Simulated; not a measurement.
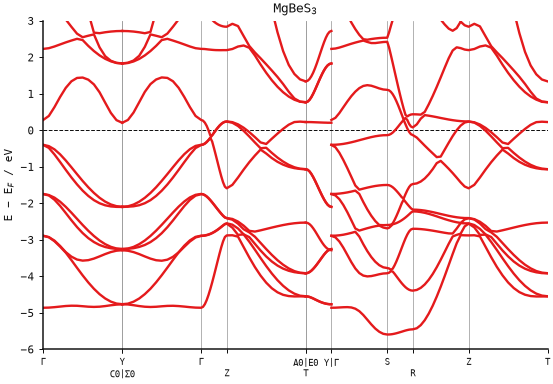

Band structure. Energies are counted from the Fermi level.

The input:

```
crystal:
  lattice:
    - [2.6440396824, -2.6495964703, 0.0]
    - [2.6440396824, 2.6495964703, 0.0]
    - [0.0, 0.0, 8.1798581218]
  atoms:
    - { symbol: Mg, position: [0.5, 0.5, 0.5] }
    - { symbol: Be, position: [0.0, 0.0, 0.5] }
    - { symbol: S, position: [0.0, 0.0, 0.7274903972] }
    - { symbol: S, position: [0.0, 0.0, 0.2725096028] }
    - { symbol: S, position: [0.0, 0.0, 0.0] }
basis:
  ecutwfc: 420
kpoints:
  mp_grid: { grid: [10, 10, 6] }
  band_path:
    path:
      - [[0.0, 0.0, 0.0], [-0.5, 0.5, 0.0], [-0.49895249, 0.50104751, 0.0]]
      - [[0.49895249, 0.49895249, 0.0], [0.0, 0.0, 0.0], [0.0, 0.0, 0.5], [0.49895249, 0.49895249, 0.5]]
      - [[-0.49895249, 0.50104751, 0.5], [-0.5, 0.5, 0.5], [-0.5, 0.5, 0.0]]
      - [[0.0, 0.0, 0.0], [0.0, 0.5, 0.0], [0.0, 0.5, 0.5], [0.0, 0.0, 0.5], [-0.5, 0.5, 0.5]]
    npoints: 14
hamiltonian:
  xc: pbe
scf:
  occupations: { method: gaussian, width: 0.1 }
  n_extra_bands: 12
output:
  forces: true
  stress: true
  eigenvalues: true
  populations: true
  dos: { projected: true, de: 0.02, nscf_kmesh: { grid: [12, 12, 8] } }
  bader: true
  write_density: true
  write_potential: true
  elf: true
  volumetric_format: npy
```

Command:
```bash
dft run input.yaml --threads 1 --pin off --max-ram 2560MiB --backend cpu --events-out ev --progress --plain --runs-dir out
```

Does this material conduct, going by its bands?

Answer. A metal: 2 bands cross the Fermi level along this path.

Which levels at Z lie nearest to the Fermi level?

Answer. At Z the nearest levels lie 1.59 eV below and 0.23 eV above the Fermi level.

By band count a gap could open at this filling. What closes it?

Answer. The last band that the electron count would fill rises to 0.28 eV above the Fermi level between S and R, leaving holes there, and the next band dips to 0.38 eV below it between Z and T, holding electrons: an overlap of 0.66 eV.

On which lines of the path do bands cross the Fermi level?

Answer. Bands cross the Fermi level on Γ–Z, Z–A0, S–R, R–Z and Z–T, and not on Γ–Y, Y–C0, Σ0–Γ, E0–T, T–Y and Γ–S.

The structure is an invented one, so it need not be a known or stable phase. The starting guess was a poor one.

Run time: the PBE single point behind this (5 atoms in its input) took 1.7 min of wall time on one thread of Arm Neoverse V2, with a peak memory of 0.65 GiB. The host was shared, so the time is rough. The program was a development build.
